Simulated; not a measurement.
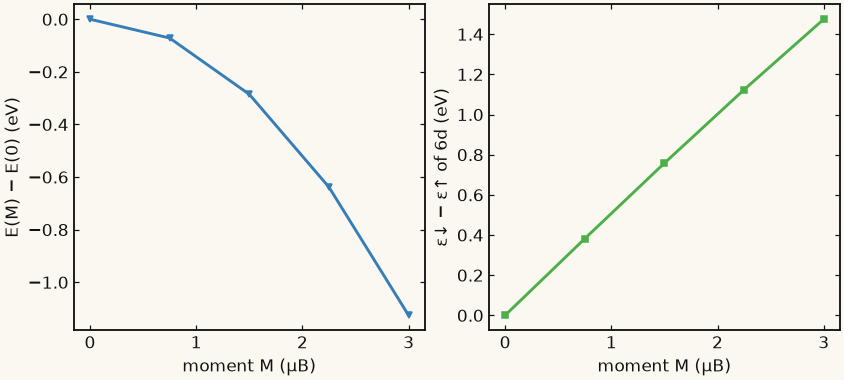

For Sg⁺ in [Rn] 5f14 6d3 7s2, the spin moment of the 6d shell is fixed at a series of values. Computed with the in-house radial solver: scalar-relativistic Kohn-Sham, BLYP, spin-polarised, spherical densities, point nucleus. The plot shows the energy and the exchange splitting.

Describe both curves.

The energy falls with the moment, to −1.13 eV at M = 3 μB, the largest moment run, in line with Hund's first rule (at fractional spins the functional's fractional-spin error adds to the fall). A fit E = −I M²/4 gives an exchange integral I of about 0.50 eV, and the exchange splitting grows nearly in proportion to M, to 1.47 eV (0.49 eV per μB).

Run times: 5 timed runs behind this needed 0.41 to 0.44 s of wall time each (median 0.43 s), on one thread (processor not recorded).
